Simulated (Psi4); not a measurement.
**MP3/def2-TZVP run of BSiH5 (boranylsilane)**

What is the vertical singlet–triplet gap of BSiH5 (boranylsilane) at MP3/def2-TZVP? The job is set up through a Python script.

The results are computed with Psi4 1.11.

## 1. Starting point

BSiH5 has 7 atoms, charge 0, and is taken as a singlet. SMILES: `B[SiH3]`. Geometry: relaxed at PBE0-D4/def2-TZVP.

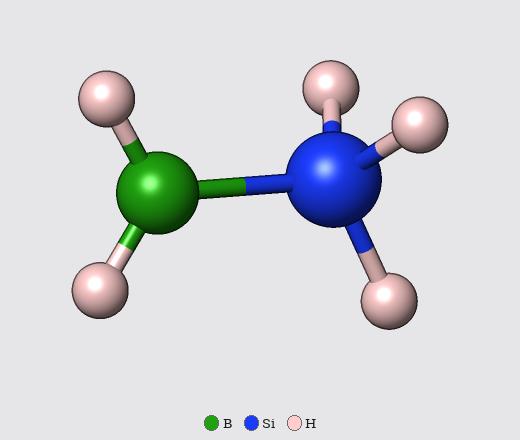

Viewed from a chosen angle; boron green, silicon blue, hydrogen pink.

## 2. A single-point energy at MP3/def2-TZVP

Input file bh5si.xyz:

```xyz
7
BH5Si
B     -0.043200    -1.189000     0.204300
Si     0.089100     0.785300    -0.148500
H     -1.126000    -1.690600     0.290100
H      0.906400    -1.902500     0.335400
H     -0.616000     1.093400    -1.427200
H     -0.623600     1.516700     0.939600
H      1.474500     1.318800    -0.239500
```

Input file job.py:

```python
import psi4

psi4.set_memory(2200000000)
psi4.set_num_threads(1)
psi4.set_output_file('bh5si.out', False)

with open('bh5si.xyz') as f:
    atoms = ''.join(f.readlines()[2:])
m = psi4.geometry('0 1\n' + atoms + 'symmetry c1\nno_reorient\nno_com')

options = {'basis': 'def2-TZVP', 'reference': 'rhf', 'puream': True, 'e_convergence': 1e-09, 'd_convergence': 1e-08, 'scf_type': 'pk', 'num_frozen_docc': 6, 'mp_type': 'conv'}
psi4.set_options(options)

energy_value, wavefunction = psi4.energy('mp3', return_wfn=True)
print(f'total energy {energy_value:.8f} hartree = {energy_value * 27.211386:.5f} eV')
```

Started as:

```
$ python job.py
```

bh5si.out:

```text
[...]
  Running in c1 symmetry.
[...]
  Nuclear repulsion =   47.564448936710974
[...]
  Multiplicity = 1
[...]
  Nalpha       = 12
  Nbeta        = 12
[...]
    Number of basis functions: 98
[...]
   @RHF iter   1:  -316.45356234834031   -8.01677e-01   2.19477e-03 ADIIS/DIIS
[...]
   @RHF iter  10:  -316.50068584349793   -2.78533e-12   2.89291e-09 DIIS
[...]
    Orbital Energies [Eh]
    ---------------------
    Doubly Occupied:
       1A    -68.757312     2A     -7.616514     3A     -6.109566
       4A     -4.215797     5A     -4.215642     6A     -4.215384
       7A     -0.748073     8A     -0.654228     9A     -0.514262
      10A     -0.478726    11A     -0.466553    12A     -0.419309
[...]
  @RHF Final Energy:  -316.50068584349793
   => Energetics <=
    Nuclear Repulsion Energy =             47.5644489367109742
    One-Electron Energy =                -531.3075382843142052
    Two-Electron Energy =                 167.2424035041053116
    Total Energy =                       -316.5006858434979335
[...]
 Multipole Moments:
 ------------------------------------------------------------------------------------
     Multipole            Electronic (a.u.)      Nuclear  (a.u.)        Total (a.u.)
 ------------------------------------------------------------------------------------
 L = 1.  Multiply by 2.5417464519 to convert [e a0] to [Debye]
 Dipole X            :         -1.9489154            1.9779763            0.0290609
 Dipole Y            :        -10.3656069           10.1761752           -0.1894317
 Dipole Z            :          2.2244420           -2.1903816            0.0340605
 Magnitude           :                                                    0.1946510
[...]
	SCS-MP2 Total Energy (a.u.)        :  -316.73796880767276
	SOS-MP2 Total Energy (a.u.)        :  -316.74726127510019
[...]
	SOS-PI-MP2 Total Energy (a.u.)     :  -316.76622861599265
[...]
	MP2 Total Energy (a.u.)            :  -316.71938387281813
[...]
	SCS-MP3 Total Energy (a.u.)        :  -316.74757683068975
[...]
	MP3 Total Energy (a.u.)            :  -316.75781596488605
[...]
```

On the terminal:

```text
total energy -316.75781596 hartree = -8619.41920 eV
```

It took 14 s on 1 thread of Intel Xeon Platinum 8259CL at 2.50GHz (Skylake/Cascade Lake), shared host; peak memory 1 GiB.

## 3. The triplet

Input file bh5si.py:

```python
import psi4

psi4.set_memory(2200000000)
psi4.set_num_threads(1)
psi4.set_output_file('output.dat', False)

geom = psi4.geometry("""
0 3
B     -0.08163617    -2.24688436     0.38607105
Si     0.16837460     1.48400193    -0.28062433
H     -2.12783162    -3.19477099     0.54820955
H      1.71284776    -3.59520395     0.63381414
H     -1.16407129     2.06622654    -2.69701713
H     -1.17843321     2.86614761     1.77558667
H      2.78640117     2.49217081    -0.45258941
units au
symmetry c1
""")

psi4.set_options({
    'reference': 'uhf',
    'puream': True,
    'e_convergence': 1e-09,
    'd_convergence': 1e-08,
    'scf_type': 'pk',
    'num_frozen_docc': 6,
    'maxiter': 100,
    'mp_type': 'conv',
})

E = psi4.energy('mp3/def2-TZVP')
print(f'mp3/def2-TZVP energy: {E:.10f} Eh')
```

Started as:

```
$ python bh5si.py
```

output.dat:

```text
[...]
  Running in c1 symmetry.
[...]
  Nuclear repulsion =   47.564448940982651
[...]
  Multiplicity = 3
[...]
  Nalpha       = 13
  Nbeta        = 11
[...]
    Number of basis functions: 98
[...]
   @UHF iter   1:  -316.31447616825358   -6.62591e-01   2.44606e-03 ADIIS/DIIS
[...]
   @UHF iter  15:  -316.38112966020481   -1.37561e-11   8.11346e-09 DIIS
[...]
   @S^2 Observed:                2.012566004E+00
[...]
    Orbital Energies [Eh]
    ---------------------
    Alpha Occupied:
       1A    -68.835395     2A     -7.597585     3A     -6.182825
       4A     -4.295585     5A     -4.286831     6A     -4.286411
       7A     -0.826504     8A     -0.683466     9A     -0.533368
      10A     -0.526424    11A     -0.495595    12A     -0.481031
      13A     -0.291236
    Alpha Virtual:
      14A      0.121536    15A      0.123601    16A      0.139283
      17A      0.147612    18A      0.171264    19A      0.190261
      20A      0.220418    21A      0.233618    22A      0.250343
      23A      0.272587    24A      0.283724    25A      0.295341
[...]
  @UHF Final Energy:  -316.38112966020481
   => Energetics <=
    Nuclear Repulsion Energy =             47.5644489409826505
    One-Electron Energy =                -530.3268036322432408
    Two-Electron Energy =                 166.3812250310557772
    Total Energy =                       -316.3811296602048060
  UHF NO Occupations:
  HONO-2 :   11  A 1.9966002
  HONO-1 :   12  A 1.0000000
[...]
 Multipole Moments:
 ------------------------------------------------------------------------------------
     Multipole            Electronic (a.u.)      Nuclear  (a.u.)        Total (a.u.)
 ------------------------------------------------------------------------------------
 L = 1.  Multiply by 2.5417464519 to convert [e a0] to [Debye]
 Dipole X            :          0.2035497           -0.1158999            0.0876498
 Dipole Y            :          0.0843520            0.6794414            0.7637933
 Dipole Z            :         -0.0142573           -0.1220477           -0.1363049
 Magnitude           :                                                    0.7807956
[...]
	SCS-MP2 Total Energy (a.u.)        :  -316.60081164798873
	SOS-MP2 Total Energy (a.u.)        :  -316.60705207860764
[...]
	SOS-PI-MP2 Total Energy (a.u.)     :  -316.62443072617708
[...]
	MP2 Total Energy (a.u.)            :  -316.58833078675082
[...]
	SCS-MP3 Total Energy (a.u.)        :  -316.61012558419617
[...]
	MP3 Total Energy (a.u.)            :  -316.62558653158061
[...]
```

On the terminal:

```text
mp3/def2-TZVP energy: -316.6255865316 Eh
```

Wall time 26 s (1 thread of Intel Xeon Platinum 8259CL at 2.50GHz (Skylake/Cascade Lake), shared host); peak memory 1.1 GiB.

## 4. Outcome

At MP3/def2-TZVP, 6 core orbitals frozen:

```
                                                           quantity          value
                                              singlet: total energy  -316.75782 Eh
                       singlet: HOMO energy (Hartree–Fock orbitals)      -11.41 eV
                       singlet: LUMO energy (Hartree–Fock orbitals)        1.06 eV
                     singlet: HOMO–LUMO gap (Hartree–Fock orbitals)       12.47 eV
               singlet: correlation energy (6 core orbitals frozen)     -257.1 mEh
                                              triplet: total energy  -316.62559 Eh
triplet: HOMO energy (Hartree–Fock orbitals) (highest over α and β)       -7.92 eV
 triplet: LUMO energy (Hartree–Fock orbitals) (lowest over α and β)       -1.53 eV
               triplet: correlation energy (6 core orbitals frozen)     -244.5 mEh
                         triplet: ⟨S²⟩ of the reference determinant          2.013
                   vertical energy of the triplet above the singlet       3.598 eV
```

At this shape the triplet lies 3.60 eV (347 kJ/mol) above the singlet.
